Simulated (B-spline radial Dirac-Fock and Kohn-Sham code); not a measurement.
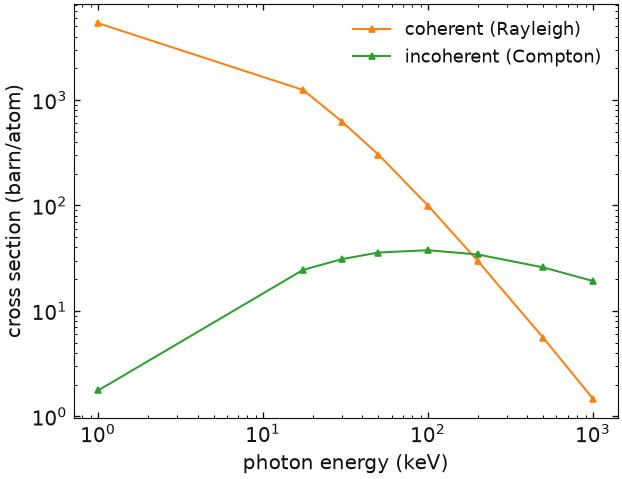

Coherent and incoherent photon scattering cross sections against photon energy, computed at the marked points and joined by straight lines. The figure is for the uranium atom, configuration [Rn] 5f2 6d2 7s2, which is not the ground configuration. Computed with a B-spline radial code: Thomson × f² and Klein–Nishina × S on Dirac–Fock densities, without anomalous dispersion.

Where does Compton scattering overtake Rayleigh scattering?

Between 100 keV and 200 keV.
